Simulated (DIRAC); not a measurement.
# SiBr+: M05/dyall-v2z (DC-SSSS, uncontracted yes)

We compute energy and one-electron properties of SiBr+. 

Program for the calculation: DIRAC 26.1 (patched).

19 further runs of the same task are left out: 3 that didn't finish, 16 set aside as unsound or not needed.

**1. The system as given**

SiBr+ has 2 atoms, charge +1, and is taken as a singlet. The shape was relaxed beforehand at PBE0/X2C-1eSO.

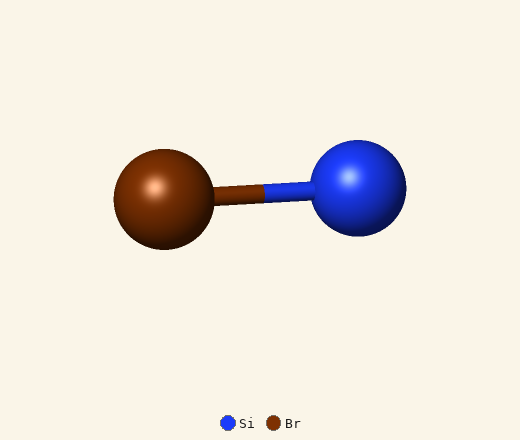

Viewed from a chosen angle; silicon blue, bromine brown.

**2. The charge distribution at M05/dyall-v2z (DC-SSSS, uncontracted yes)**

mol.xyz reads:

```xyz
2
geometry
Si      0.00000000      0.00000000      0.00000000
Br      0.00000000      0.00000000      2.12898927
```

job.inp reads:

```
! properties
**DIRAC
.TITLE
 BrSi, DC-SSSS
.WAVE FUNCTION
.ANALYZE
.PROPERTIES
**HAMILTONIAN
.DOSSSS
.DFTAUTO
M05
**INTEGRALS
*READIN
.UNCONTRACT
**WAVE FUNCTION
.SCF
*SCF
.CLOSED SHELL
 48
**ANALYZE
.MULPOP
.DENSITY
*MULPOP
.VECPOP
energy -2.9 -0.2 0.01
*DENSITY
.DOCUBE
 1 0
.NCUBE
 32 32 32
**PROPERTIES
.DIPOLE
.EFG
.NQCC
.QUADRUPOLE
**MOLECULE
*BASIS
.DEFAULT
dyall.v2z
*CHARGE
.CHARGE
 1
*END OF INPUT
```

The run is started by

```console
pam --inp=job.inp --mol=mol.xyz --noarch --mw=163 --aw=368 --get=*.cube
```

The log of the run:

```text
*************************** Hamiltonian defined ***************************
   ***************************************************************************

* Using the automatic differentiation xc functional:
   (weight: functional)

 One-electron operator origins:
 - General operator origin (a.u.)       :   0.000000000000000   0.000000000000000   0.000000000000000
 - Magnetic gauge origin (a.u.)         :   0.000000000000000   0.000000000000000   0.000000000000000
 - Dipole (and multipole) origin (a.u.) :   0.000000000000000   0.000000000000000   0.000000000000000
 * Print level:    0
 * Dirac-Coulomb Hamiltonian
 * Default integral flags passed to all modules
   - LL-integrals:     1
   - LS-integrals:     1
   - SS-integrals:     1
   - GT-integrals:     0

 Information about the restricted kinetic balance scheme:
 * Default RKB projection:
   1: Pre-projection in scalar basis
   2: Removal of unphysical solutions (via diagonalization of free particle Hamiltonian)
  ===== Kohn-Sham calculation set-up =====
 * DFT thresholds:
   - small density threshold =  0.10000E-13
 * Spin density contribution in response calculations:
   - use the norm of the spin magnetization vector as a definition of the spin density (noncollinear definition)
  ===== Numerical integration grid =====
     precision of radial quadrature set to:  0.10000E-12
   - angular quadrature using the Lebedev scheme, exact up to order L = 41

    **************************************************************************
    ************************** Wave function module **************************
    **************************************************************************

 Wave function types requested (in input order):
     DFT

 Wave function jobs in execution order (expanded):
 * Density functional calculation (Kohn-Sham method)
===========================================================================
 *SCF: Set-up for Kohn-Sham calculation:
===========================================================================
 * Number of fermion irreps: 1
 * Closed shell SCF calculation with    48 electrons in   24 orbitals.
 * Charge of molecule : 1
 * Sum of atomic potentials used for start guess
 * General print level   :   0

 ***** INITIAL TRIAL SCF FUNCTION *****
 * Trial vectors read from CHECKPOINT
 * Scaling of active-active block correction to open shell Fock operator    0.500000
   to improve convergence (default value).

 ***** SCF CONVERGENCE CRITERIA *****
 * Convergence on norm of error vector (gradient).
   Desired convergence:1.000D-07
   Allowed convergence:1.000D-06

 ***** CONVERGENCE CONTROL *****
 * Fock matrix constructed using differential density matrix
    with optimal parameter.
 * DIIS (in MO basis)
 * DIIS will be activated when convergence reaches : 1.00D+20
   - Maximum size of B-matrix:   10
 * Damping of Fock matrix when DIIS is not activated.
   Weight of old matrix    : 0.250
 * Maximum number of SCF iterations  :   50
 * No quadratic convergent Hartree-Fock
 * Contributions from 2-electron integrals to Fock matrix:
   LL-integrals.
   SL-integrals from iteration    1
   SS-integrals from iteration    1
    ---> this is default setting from Hamiltonian input
 ***** OUTPUT CONTROL *****
 * Only electron eigenvalues written out.

   ***************************************************************************
   ***************************** Analysis module *****************************
   ***************************************************************************

 Jobs in this run:
 * Mulliken population analysis
 * Write out density for visualization (Gaussian cube format)
===========================================================================
 POPINP: Mulliken population analysis
===========================================================================
 * Gross populations
 * Label definitions based on SO-labels
 * Number of spinors analyzed:
    - No orbitals in fermion ircop E1
 * Print level:    1
===========================================================================
 DENSITY: 3-dimensional density plot:
===========================================================================
 * Print level:    0

   ***************************************************************************
   ***************************** Property module *****************************
   ***************************************************************************

 * Print level:   0
 * Input label: **PROPE
 * Properties calculated for the following wave functions:
     1: DHF
 These initial settings of center and origins might be changed later:
 * Operator center (a.u.):      0.0000000000      0.0000000000      0.0000000000
 * Gauge origin    (a.u.):      0.0000000000      0.0000000000      0.0000000000
 * Dipole origin   (a.u.):      0.0000000000      0.0000000000      0.0000000000
===========================================================================
 Dipole moment
===========================================================================
===========================================================================
 Quadrupole moments
===========================================================================
===========================================================================
 Quadrupole moment
===========================================================================
===========================================================================
 Electric field gradients
[... 13 lines left out ...]
                      Nuclear contribution to dipole moments
[... 93 lines left out ...]
   DFT exchange-correlation energy:               =       -82.2657514430177770
[... 16 lines left out ...]
* Convergence on norm of error vector (gradient).
  Desired convergence:1.000D-07
  Allowed convergence:1.000D-06
[... 1 line left out ...]
* ERGVAL - convergence in total energy
* FCKVAL - convergence in maximum change in total Fock matrix
* EVCVAL - convergence in error vector (gradient)
[... 10 lines left out ...]
* Convergence after   13 iterations.
[... 3 lines left out ...]
                                   TOTAL ENERGY
[... 4 lines left out ...]
   Electronic energy                        :    -3018.6704343061861
[... 1 line left out ...]
   Other contributions to the total energy
   Nuclear repulsion energy                 :      121.7933959651004
[... 2 lines left out ...]
   Total energy                             :    -2896.8770383410856
[... 212 lines left out ...]
Gross  | L A1 Br dzz
-----------------------
 alpha |   0.0107
 beta  |   0.0000

*** Total gross population ***

Gross      Total    |    L A1 Si s      L A1 Si pz     L A1 Si dzz    L A1 Br s      L A1 Br pz     L A1 Br dxx    L A1 Br dyy
--------------------------------------------------------------------------------------------------------------------------------
 total    20.00000  |      1.92284        0.65825        0.05441        1.96183        1.38044        1.32855        1.32855

Gross  | L A1 Br dzz    L B1 Si px     L B1 Si dxz    L B1 Br px     L B1 Br dxz    L B2 Si py     L B2 Si dyz    L B2 Br py
--------------------------------------------------------------------------------------------------------------------------------
 total |   1.35597        0.21967        0.04490        1.72548        2.00880        0.21967        0.04490        1.72548

Gross  | L B2 Br dyz    L A2 Br dxy
--------------------------------------
 total |   2.00880        1.99886

     ************************************************************************
     ********************** 3-dimensional density plot **********************
     ************************************************************************

 GT3RHO : Gaussian cube file generated for large component.
 >>> Time used in GT3RHO is   0.71 seconds

       *******************************************************************
       ************************* Property module *************************
       *******************************************************************

             *******************************************************
             ********** Properties for DHF  wave function **********
             *******************************************************

    **************************************************************************
    *************************** Expectation values ***************************
    **************************************************************************

    Dipole length: X :     0.00000000E+00 a.u.      s0 = T   t0 = F
    Dipole length: Y :     0.00000000E+00 a.u.      s0 = T   t0 = F
    Dipole length: Z :     2.774360985032 a.u.      s0 = F   t0 = F
    Quadrupol m.: XX :    -77.26277147179 a.u.      s0 = F   t0 = F
    Quadrupol m.: XY :     0.00000000E+00 a.u.      s0 = T   t0 = F
    Quadrupol m.: XZ :     0.00000000E+00 a.u.      s0 = T   t0 = F
    Quadrupol m.: YY :    -77.26277147179 a.u.      s0 = F   t0 = F
    Quadrupol m.: YZ :     0.00000000E+00 a.u.      s0 = T   t0 = F
    Quadrupol m.: ZZ :     154.5255429436 a.u.      s0 = F   t0 = F
    EFG: XX011       :     1.344969900310 a.u.      s0 = F   t0 = F
    EFG: XY011       :     0.00000000E+00 a.u.      s0 = T   t0 = F
    EFG: XZ011       :     0.00000000E+00 a.u.      s0 = T   t0 = F
    EFG: YY011       :     1.344969900312 a.u.      s0 = F   t0 = F
    EFG: YZ011       :     0.00000000E+00 a.u.      s0 = T   t0 = F
    EFG: ZZ011       :    -2.689939800622 a.u.      s0 = F   t0 = F
    EFG: XX021       :    -0.877152934769 a.u.      s0 = F   t0 = F
    EFG: XY021       :     0.00000000E+00 a.u.      s0 = T   t0 = F
    EFG: XZ021       :     0.00000000E+00 a.u.      s0 = T   t0 = F
    EFG: YY021       :    -0.877152936250 a.u.      s0 = F   t0 = F
    EFG: YZ021       :     0.00000000E+00 a.u.      s0 = T   t0 = F
    EFG: ZZ021       :     1.754305870996 a.u.      s0 = F   t0 = F
    ---------------------------------------------------------------------------
    s0 = T : Expectation value zero by point group symmetry.
    t0 = T : Expectation value zero by time reversal symmetry.
----------------------------------------------------------------------------
* Dipole moment:

          Electronic               Nuclear                  Total
          contribution             contribution             contribution
----------------------------------------------------------------------------
x         0.00000000 Debye         0.00000000 Debye         0.00000000 Debye
y         0.00000000 Debye         0.00000000 Debye         0.00000000 Debye
z         7.05172224 Debye       -12.02147503 Debye        -4.96975279 Debye
----------------------------------------------------------------------------
x         0.00000000 a.u.          0.00000000 a.u.          0.00000000 a.u.
y         0.00000000 a.u.          0.00000000 a.u.          0.00000000 a.u.
z         2.77436099 a.u.         -4.72961217 a.u.         -1.95525118 a.u.
----------------------------------------------------------------------------

 1 a.u. =   2.54174647 Debye
----------------------------------------------------------------------------
----------------------------------------------------------------------------
* Electric field gradients :

  ------------------------------------------------------------------------
            Individual (non-zero) components

            Electronic             Nuclear                Total
            contribution           contribution           contribution
  ------------------------------------------------------------------------

  Nucleus: Si

  qxx       1.3449699003 au       -0.5374660352 au        0.8075038651 au
  qyy       1.3449699003 au       -0.5374660352 au        0.8075038651 au
  qzz      -2.6899398006 au        1.0749320703 au       -1.6150077303 au

  Nucleus: Br

  qxx      -0.8771529348 au       -0.2149864141 au       -1.0921393488 au
  qyy      -0.8771529362 au       -0.2149864141 au       -1.0921393503 au
  qzz       1.7543058710 au        0.4299728281 au        2.1842786991 au

  ------------------------------------------------------------------------
            Total contribution to principal components
  ------------------------------------------------------------------------

  Nucleus: Si

  qxx   0.8075038651E+00 au
  qyy   0.8075038651E+00 au
  qzz   -.1615007730E+01 au

  Nucleus: Br

  qxx   -.1092139349E+01 au
  qyy   -.1092139350E+01 au
  qzz   0.2184278699E+01 au
  ------------------------------------------------------------------------

  1 a.u. =  9.71736E+21 V*m**-2

----------------------------------------------------------------------------
* Nuclear quadrupole coupling constants (principal components):

              Total contribution
  ------------------------------------------------------------------------

  Nucleus: Br   Proton charge: 35   Mass:  79   Spin:  1.5   Quadrupole moment (b):    0.3130000

  Xxx           -80.3202571199 MHz
  Xyy           -80.3202572288 MHz
  Xzz           160.6405143470 MHz
  Eta               0.00000000

  Nucleus: Br   Proton charge: 35   Mass:  81   Spin:  1.5   Quadrupole moment (b):    0.2615000

  Xxx           -67.1046237599 MHz
  Xyy           -67.1046238509 MHz
  Xzz           134.2092476094 MHz
  Eta               0.00000000
  ------------------------------------------------------------------------

  1 a.u. = 234.96474170 MHz

 * Closing HDF5 checkpoint file
    - Checkpoint file contains all required data, can be used for restarts
    - Checkpoint file closed

*****************************************************
********** E N D   of   D I R A C  output  **********
*****************************************************

>>>> Total WALL time used in DIRAC: 1min31s
```

Wall time 91 s (1 thread of Arm Neoverse V1, shared host); peak memory 0.14 GiB.

**3. Summary of results**

At M05/dyall-v2z (DC-SSSS, uncontracted yes):

| quantity | value |
| --- | --- |
| total energy | -2896.87704 Eh |
| HOMO energy | -15.52 eV |
| LUMO energy | -9.23 eV |
| HOMO–LUMO gap | 6.29 eV |
